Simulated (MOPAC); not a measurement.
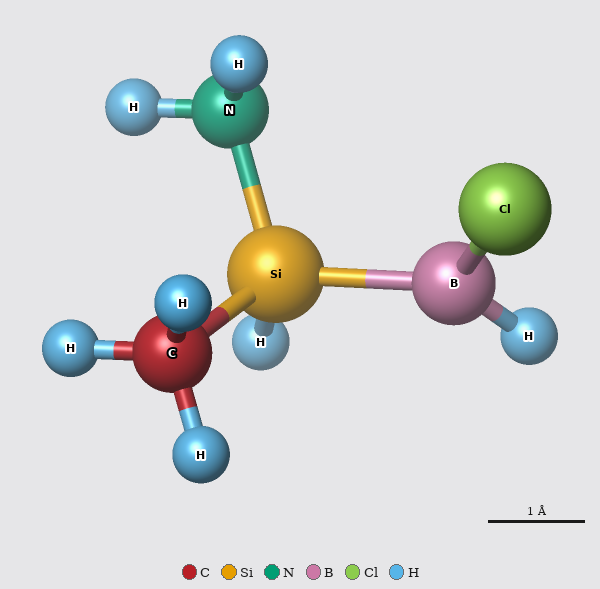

The starting structure (ball-and-stick view, seen at a tilt).

Geometry relaxation of CH$_{7}$BClNSi

CH$_{7}$BClNSi, SMILES C[SiH](N)BCl, computed with PM7-HH, closed shell, dispersion built in (MOPAC 23.2.5).

**Input file (run.mop)**
```
CYCLES=200 BFGS PM7-HH AUX(PRECISION=6) T=10M THREADS=1


C    0.000000  1    0.000000  1    0.000000  1     0   0   0
Si   1.868559  1    0.000000  1    0.000000  1     1   0   0
N    1.790625  1  110.131421  1    0.000000  1     2   1   0
B    1.940522  1  109.612607  1  120.529471  1     2   1   3
Cl   1.843272  1  120.253237  1  300.000000  1     4   2   1
H    1.109025  1  109.458994  1   59.979185  1     1   2   3
H    1.109232  1  109.740241  1  299.789367  1     1   2   3
H    1.109735  1  109.481128  1  179.726228  1     1   2   3
H    1.469330  1  108.999925  1  239.940453  1     2   1   3
H    1.044258  1  108.473842  1   58.774485  1     3   2   1
H    1.044290  1  108.229600  1  301.433319  1     3   2   1
H    1.180370  1  119.753177  1  120.246676  1     4   2   1
```

Hardware: 1 thread of Arm Neoverse N1, 98 GiB of memory available, shared host.

Command:
```bash
obabel -:"C[SiH](N)BCl" --gen3d -omopin -xk "CYCLES=200 BFGS PM7-HH AUX(PRECISION=6) T=10M THREADS=1" -O run.mop
mopac run.mop
```

**Log**
```
MOPAC v23.2.5
PM7-HH CALCULATION RESULTS

 *  PM7        - The PM7 Hamiltonian to be used
 *  BFGS       - USE THE BFGS GEOMETRY OPTIMIZER
 *  THREADS=1  - MULTI-THREADING NOT USED
 *  CYCLES=    - DO A MAXIMUM OF 200 STEPS
 *  AUX        - OUTPUT AUXILIARY INFORMATION
CYCLES=200 BFGS PM7-HH AUX(PRECISION=6) T=10M THREADS=1

  ATOM    CHEMICAL      BOND LENGTH      BOND ANGLE     TWIST ANGLE
 NUMBER    SYMBOL       (ANGSTROMS)      (DEGREES)       (DEGREES)
   (I)                     NA:I           NB:NA:I       NC:NB:NA:I       NA    NB    NC
     1       C          0.00000000  *    0.0000000  *    0.0000000  *     0     0     0
     2      Si          1.86855900  *    0.0000000  *    0.0000000  *     1     0     0
     3       N          1.79062500  *  110.1314210  *    0.0000000  *     2     1     0
     4       B          1.94052200  *  109.6126070  *  120.5294710  *     2     1     3
     5      Cl          1.84327200  *  120.2532370  *  -60.0000000  *     4     2     1
     6       H          1.10902500  *  109.4589940  *   59.9791850  *     1     2     3
     7       H          1.10923200  *  109.7402410  *  -60.2106330  *     1     2     3
     8       H          1.10973500  *  109.4811280  *  179.7262280  *     1     2     3
     9       H          1.46933000  *  108.9999250  * -120.0595470  *     2     1     3
    10       H          1.04425800  *  108.4738420  *   58.7744850  *     3     2     1
    11       H          1.04429000  *  108.2296000  *  -58.5666810  *     3     2     1
    12       H          1.18037000  *  119.7531770  *  120.2466760  *     4     2     1

          CARTESIAN COORDINATES

    NO.       ATOM           X           Y           Z

     1         C          0.0000      0.0000      0.0000
     2        Si          1.8686      0.0000      0.0000
     3         N          2.4848      1.6812      0.0000
     4         B          2.5199     -0.9286      1.5745
     5        Cl          2.0817     -0.3209      3.2587
     6         H         -0.3695      0.5232     -0.9054
     7         H         -0.3747      0.5187      0.9061
     8         H         -0.3701     -1.0462     -0.0050
     9         H          2.3469     -0.6959     -1.2024
    10         H          2.1166      2.1686      0.8470
    11         H          2.1116      2.1660     -0.8463
    12         H          3.2028     -1.8834      1.4509

           Empirical Formula: C H7 N Si B Cl  =    12 atoms

      MOLECULAR POINT GROUP   :   C1

      RHF CALCULATION, NO. OF DOUBLY OCCUPIED LEVELS = 15

          Geometry optimization using BFGS
 CYCLE:     1 TIME:   0.012 TIME LEFT: 10.00M  GRAD.:    19.358 HEAT: -36.28650
 CYCLE:     2 TIME:   0.012 TIME LEFT: 10.00M  GRAD.:    10.686 HEAT: -36.69368
 CYCLE:     3 TIME:   0.008 TIME LEFT: 10.00M  GRAD.:    12.249 HEAT: -36.90429
 CYCLE:     4 TIME:   0.004 TIME LEFT: 10.00M  GRAD.:     8.476 HEAT: -37.06254
 TEST ON GRADIENT SATISFIED
                    HOWEVER, A COMPONENT OF GRADIENT IS LARGER THAN  1.00

 CYCLE:     5 TIME:   0.008 TIME LEFT: 10.00M  GRAD.:     4.798 HEAT: -37.18830
 TEST ON GRADIENT SATISFIED
PETERS TEST SATISFIED

 -------------------------------------------------------------------------------
 CYCLES=200 BFGS PM7-HH AUX(PRECISION=6) T=10M THREADS=1

     PETERS TEST WAS SATISFIED IN BFGS OPTIMIZATION
     SCF FIELD WAS ACHIEVED

                              PM7-HH CALCULATION

          FINAL HEAT OF FORMATION =        -37.24485 KCAL/MOL =    -155.83244 KJ/MOL

          COSMO AREA              =        142.37 SQUARE ANGSTROMS
          COSMO VOLUME            =        138.52 CUBIC ANGSTROMS

          GRADIENT NORM           =          1.60142          =       0.46229 PER ATOM
          IONIZATION POTENTIAL    =          9.438694 EV
          HOMO LUMO ENERGIES (EV) =         -9.439 -1.078
          NO. OF FILLED LEVELS    =         15
          MOLECULAR WEIGHT        =        107.4215         POINT GROUP:  C1

          MOLECULAR DIMENSIONS (Angstroms)

            Atom       Atom       Distance
            H    12    H     6     4.89051
            H     8    H    11     4.46355
           Cl     5    H     9     3.99363

          SCF CALCULATIONS        =         10

          WALL-CLOCK TIME         =      0.078 SECONDS
          COMPUTATION TIME        =      0.065 SECONDS

  ATOM    CHEMICAL      BOND LENGTH      BOND ANGLE     TWIST ANGLE
 NUMBER    SYMBOL       (ANGSTROMS)      (DEGREES)       (DEGREES)
   (I)                     NA:I           NB:NA:I       NC:NB:NA:I       NA    NB    NC
     1       C          0.01000023  *    0.0100002  *   -0.0099995  *     0     0     0
     2      Si          1.86355722  *   -0.5729578  *   -0.5729578  *     1     0     0
     3       N          1.77998683  *  115.3397383  *   -0.5729578  *     2     1     0
     4       B          2.00447180  *  106.3145813  *  118.0127562  *     2     1     3
     5      Cl          1.71527765  *  118.9917886  *  -64.6404475  *     4     2     1
     6       H          1.12247694  *  109.6222998  *   59.7964349  *     1     2     3
     7       H          1.12230508  *  110.3247747  *  -59.5188429  *     1     2     3
     8       H          1.12072471  *  111.7202456  *  179.6270614  *     1     2     3
     9       H          1.45821770  *  108.7870530  * -121.3797662  *     2     1     3
    10       H          1.02529731  *  117.5040734  *   65.7197743  *     3     2     1
    11       H          1.02407603  *  117.5724185  *  -72.4862557  *     3     2     1
    12       H          1.18584672  *  118.0185880  *  114.7735902  *     4     2     1

                             CARTESIAN COORDINATES

   1    C        0.010000227     0.010000209    -0.009999526
   2   Si        1.873557447     0.010000209    -0.009999526
   3    N        2.635364753     1.618727266    -0.009999526
   4    B        2.436635552    -0.893528272     1.688378094
   5   Cl        2.053461195    -0.156130025     3.188910884
   6    H       -0.366947955     0.541895598    -0.923756520
   7    H       -0.379822525     0.543850080     0.896979655
   8    H       -0.404752020    -1.031133079    -0.016776365
   9    H        2.343179044    -0.708851407    -1.188603263
  10    H        2.500040789     2.206710380     0.818974453
  11    H        2.591340126     2.164050317    -0.875687878
  12    H        3.014126006    -1.925909530     1.605154497

           Empirical Formula: C H7 N Si B Cl  =    12 atoms

      MOLECULAR POINT GROUP   :   C1

                  EIGENVALUES
 -35.06683 -25.71270 -24.89555 -16.69719 -16.52936 -14.94044 -14.34266 -14.07687
 -13.51307 -13.34634 -12.06475 -11.96667 -11.83919 -10.17676  -9.43869  -1.07758
   0.32999   1.10828   1.58015   2.29948   4.63159   5.32691   5.53844   5.57616
   6.66342   7.06181   7.81903  22.15878  22.54447  22.73774  23.68920  23.84915
  69.72827  69.76624  69.94153  70.22595  70.24185

              NET ATOMIC CHARGES AND DIPOLE CONTRIBUTIONS

  ATOM NO.   TYPE          CHARGE      No. of ELECS.   s-Pop       p-Pop       d-Pop
    1          C          -0.595894        4.5959     1.05555     3.54034
    2         Si           0.183894        3.8161     0.83798     2.76626     0.21186
    3          N          -0.764590        5.7646     1.58755     4.17704
    4          B           0.146037        2.8540     0.77313     2.08084
    5         Cl          -0.164360        7.1644     1.98627     5.17573     0.00236
    6          H           0.168450        0.8316     0.83155
    7          H           0.169780        0.8302     0.83022
    8          H           0.168272        0.8317     0.83173
    9          H           0.071813        0.9282     0.92819
   10          H           0.280023        0.7200     0.71998
   11          H           0.279432        0.7206     0.72057
   12          H           0.057143        0.9429     0.94286
 DIPOLE           X         Y         Z       TOTAL
 POINT-CHG.    -0.422    -1.320    -1.349     1.934
 HYBRID        -0.917     1.502     0.388     1.802
 SUM           -1.339     0.182    -0.962     1.659

          ATOMIC ORBITAL ELECTRON POPULATIONS

     Atom    s        px        py        pz      x^2-y^2     xz        z^2       yz        xy
    1  C   1.05555   1.19710   1.17009   1.17315
    2 Si   0.83798   0.87415   0.78900   1.10310   0.05482   0.02834   0.03443   0.04222   0.05206
    3  N   1.58755   1.73589   1.25401   1.18715
    4  B   0.77313   0.37514   0.85069   0.85500
    5 Cl   1.98627   1.85516   1.83683   1.48375   0.00011   0.00039   0.00100   0.00074   0.00012
    6  H   0.83155
    7  H   0.83022
    8  H   0.83173
    9  H   0.92819
   10  H   0.71998
   11  H   0.72057
   12  H   0.94286

 *                    *
 * JOB ENDED NORMALLY *
 *                    *

 TOTAL JOB TIME:             0.08 SECONDS

 == MOPAC DONE ==
```

**Trajectory as extended XYZ (Å, eV, eV/Å), 5 frames, from step=0 to step=4**
```
12
Properties=species:S:1:pos:R:3 step=0 energy=-1.57353
C     0.0100    0.0100   -0.0100
Si    1.8814    0.0100   -0.0100
N     2.5945    1.6724   -0.0100
B     2.4827   -0.8772    1.6595
Cl    1.9623   -0.1397    3.1392
H    -0.3734    0.5349   -0.9218
H    -0.3859    0.5296    0.8996
H    -0.3837   -1.0406   -0.0178
H     2.3561   -0.6545   -1.2184
H     2.3914    2.2173    0.8540
H     2.3839    2.2105   -0.8748
H     3.1373   -1.8637    1.6409
12
Properties=species:S:1:pos:R:3 step=1 energy=-1.59119
C     0.0100    0.0100   -0.0100
Si    1.8781    0.0100   -0.0100
N     2.6051    1.6584   -0.0100
B     2.4721   -0.8740    1.6757
Cl    2.0086   -0.1822    3.1782
H    -0.3722    0.5369   -0.9218
H    -0.3849    0.5336    0.8985
H    -0.3875   -1.0392   -0.0183
H     2.3513   -0.6604   -1.2149
H     2.4192    2.2262    0.8320
H     2.4219    2.2146   -0.8589
H     3.1199   -1.8645    1.6598
12
Properties=species:S:1:pos:R:3 step=2 energy=-1.60032
C     0.0100    0.0100   -0.0100
Si    1.8719    0.0100   -0.0100
N     2.6213    1.6279   -0.0100
B     2.4490   -0.8796    1.6950
Cl    1.9850   -0.1113    3.1450
H    -0.3694    0.5402   -0.9228
H    -0.3818    0.5406    0.8975
H    -0.3962   -1.0353   -0.0196
H     2.3420   -0.6841   -1.2014
H     2.4756    2.2008    0.8188
H     2.5044    2.1818   -0.8557
H     3.0773   -1.8833    1.6219
12
Properties=species:S:1:pos:R:3 step=3 energy=-1.60718
C     0.0100    0.0100   -0.0100
Si    1.8704    0.0100   -0.0100
N     2.6288    1.6169   -0.0100
B     2.4366   -0.8921    1.6973
Cl    2.0463   -0.2020    3.2134
H    -0.3681    0.5416   -0.9236
H    -0.3812    0.5425    0.8974
H    -0.4020   -1.0324   -0.0184
H     2.3376   -0.7040   -1.1913
H     2.5077    2.1778    0.8349
H     2.5600    2.1522   -0.8767
H     3.0443   -1.9075    1.6063
12
Properties=species:S:1:pos:R:3 step=4 energy=-1.61264
C     0.0100    0.0100   -0.0100
Si    1.8728    0.0100   -0.0100
N     2.6291    1.6241   -0.0100
B     2.4337   -0.9025    1.6865
Cl    2.0370   -0.1958    3.2018
H    -0.3681    0.5415   -0.9236
H    -0.3818    0.5416    0.8974
H    -0.4033   -1.0317   -0.0166
H     2.3399   -0.7102   -1.1889
H     2.5000    2.2108    0.8242
H     2.5693    2.1764   -0.8737
H     3.0250   -1.9267    1.5931
```

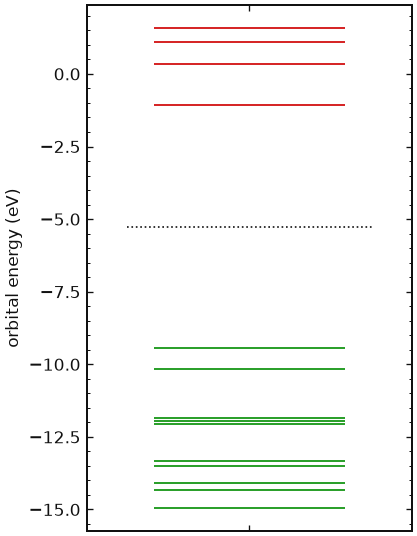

Orbital energies near the frontier; the dotted line parts filled from empty levels, and levels within 0.02 eV of each other stand side by side. Highest filled −9.44 eV, lowest empty −1.08 eV, 8.36 eV apart.

**Results in brief**

| quantity | value |
| --- | --- |
| outcome | converged |
| heat of formation | −37.24 kcal/mol |
| basis functions | 37 |
| HOMO | −9.44 eV |
| LUMO | −1.08 eV |
| dipole moment | 1.66 D |
| peak memory | 0.12 GiB |

**Remarks**

MOPAC's energies along a path are heats of formation.
